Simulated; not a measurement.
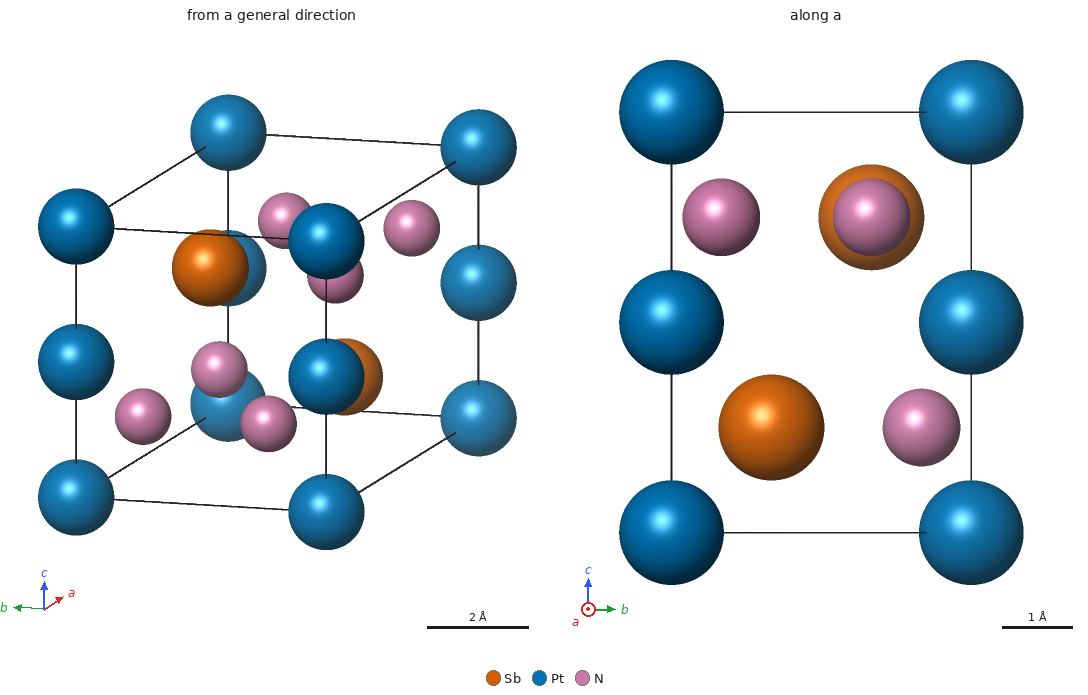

Structure drawing (spheres-only), viewed from a general direction and along the a axis. The frame is the conventional unit cell; atoms at its boundary are shown with their periodic copies.

> What ratio of elements does the structure have?

SbPtN3. The cell holds 2 Sb, 2 Pt, 6 N, counting shared atoms by their share.

> State the lattice type.

Primitive hexagonal.

> State the space group and its number.

P6_3/mmc (No. 194), with Sb on 2d, Pt on 2a and N on 6h.

Starting structure: a textbook structure type filled with these elements (whether it is the usual form wasn't checked). It is drawn as it came out of a relaxation with DFT PBE, scalar-relativistic, plane waves, PAW.

Time and hardware: the PBE cell relaxation behind this (10 atoms in its input) needed 3.4 min on one thread of Arm Neoverse V1, with a peak memory of 0.69 GiB. The host was shared, and the program was a development build.
